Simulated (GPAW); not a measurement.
# Eigenchannels: C chain with a Zn atom on top of one atom

The transmission of a C chain with a Zn atom on top of one atom is taken apart here into eigenchannels, independent ways through the junction (PBE in GPAW, DZP basis). They are numbered by size at each energy, so that one number can stand for different waves at different energies. The atoms stand where they were built, without relaxation. Both spins are treated alike.

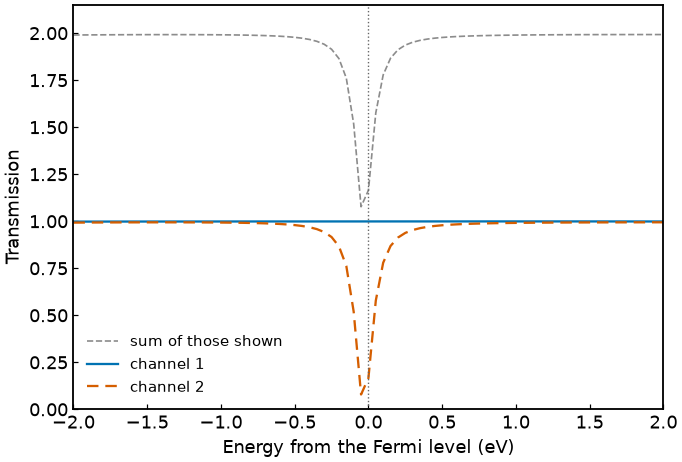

At the Fermi level channel 1, channel 2 and channel 3 pass 1.00, 0.17 and 0.00 of an electron wave for each spin; at low temperature one of them carries about 85 % of the current. The leads are straight, evenly spaced chains, which a free chain of such atoms needn't be.

Values given without a source come from calculations.

The run (GPAW, transmission, PBE, LCAO, ZnC13, 14 atoms, k-mesh 1×1×5, basis dzp, transverse mesh 1×1) took 27 s on 1 thread of Arm Neoverse V1, shared host.
